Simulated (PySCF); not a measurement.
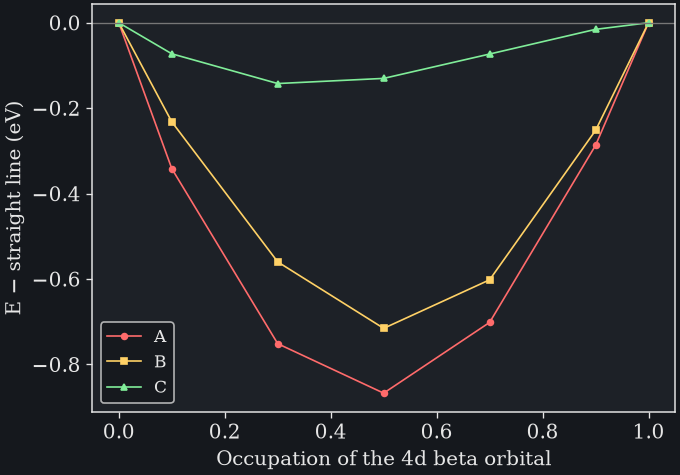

One 4d beta orbital of Tc⁻ ([Kr] 4d⁶ 5s²) is emptied in steps. The plot gives the energy less the straight line between the integer ends. PySCF, aug-cc-pVTZ-PP with a 28-electron core potential, unrestricted single determinants, no spin-orbit coupling. The curves are LDA, M06-2X and PBE in some order.

**Which curve is which method, and what does its shape mean?**

A is LDA: convex (delocalisation error), largest departure −0.87 eV, removal energy 0.9879 eV; B is PBE: convex (delocalisation error), largest departure −0.72 eV, removal energy 0.7315 eV; C is M06-2X: S-shaped, convex at low filling and concave at high, largest departure −0.14 eV, removal energy 0.6962 eV. The measured removal energy is 0.5500 eV. The exact energy is a straight line between whole electron numbers.

Run times: 3 timed runs behind this needed 10 to 35 s of wall time each, on one thread of Arm Neoverse V1 or Arm Neoverse V2. The hosts were shared, so the times are rough.
